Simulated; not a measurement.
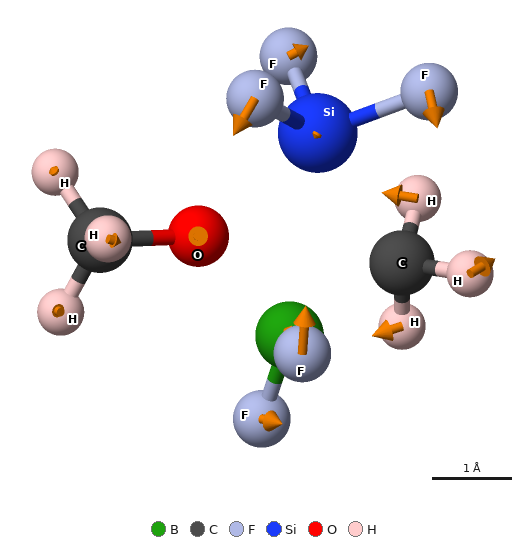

This is a constrained relaxation of C2H6BF5OSi. The starting structure is drawn; orange arrows show the displacements, 5 times their true length. The two geometries are superimposed by the best rigid fit.

Style: ball-and-stick. Shown at a tilt.

The reaction that was planned forms B1–O6, C2–Si5 and breaks B1–C2, Si5–O6 (atoms numbered from 1 in input order).

Method: RKS PBE0-D4/def2-SVP.

Input file:
```yaml
crystal:
  periodic: [false, false, false]
  atoms:
    - {symbol: B, position_ang: [-0.786600, 0.273000, -1.016900]}
    - {symbol: C, position_ang: [0.972000, 0.038900, -1.563500]}
    - {symbol: F, position_ang: [-1.484700, -0.853900, -1.107400]}
    - {symbol: F, position_ang: [-1.367200, 1.340900, -1.553200]}
    - {symbol: Si, position_ang: [1.116300, -0.770000, 0.451900]}
    - {symbol: O, position_ang: [-0.396200, 0.619200, 0.647800]}
    - {symbol: C, position_ang: [-1.405700, 0.605400, 1.628700]}
    - {symbol: F, position_ang: [2.173100, 0.135100, 1.209900]}
    - {symbol: F, position_ang: [1.997400, -1.944900, -0.181500]}
    - {symbol: F, position_ang: [0.367900, -1.689100, 1.512300]}
    - {symbol: H, position_ang: [1.990300, 0.328500, -1.265200]}
    - {symbol: H, position_ang: [0.767800, 0.907900, -2.198700]}
    - {symbol: H, position_ang: [1.029000, -0.834200, -2.207700]}
    - {symbol: H, position_ang: [-0.945600, 0.884200, 2.578300]}
    - {symbol: H, position_ang: [-1.864900, -0.381000, 1.715000]}
    - {symbol: H, position_ang: [-2.162900, 1.340200, 1.350100]}
basis:
  gaussian: {orbitals: def2-SVP}
hamiltonian: {xc: pbe0, dispersion: d4}
relax: {f_tol: 0.08, max_steps: 120, escape_saddle: false, constraints: [{distance: [0, 5]}, {distance: [1, 4]}, {distance: [0, 1]}, {distance: [4, 5]}]}
```

**Atoms of which element are displaced furthest, and by how much?**

Fluorine: up to 0.13 Å, against 0.10 Å for hydrogen.

**What happened in the run?**

The optimiser took 4 steps. F3 moves most after the best rigid fit: 0.13 Å. By element the largest moves are F 0.13 Å, H 0.10 Å, O 0.06 Å, B 0.03 Å, C 0.03 Å, Si 0.02 Å. Among the contacts that change: Si5–H11 2.218 → 2.173 Å, B1–Si5 2.620 → 2.577 Å, Si5–F10 1.590 → 1.609 Å, Si5–F9 1.599 → 1.616 Å. Bond angles that change, for instance: H12–C2–H13 107.7° → 110.4°, F8–Si5–F10 109.0° → 111.4°, F3–B1–F4 115.1° → 117.3°.

Time and hardware: the PBE0-D4/def2-SVP run behind this (16 atoms in its input) took 13 s (wall time) on one NVIDIA H100 GPU, with 4 threads (processor not recorded). The GPU was shared, so the time is rough. The program was a development build.
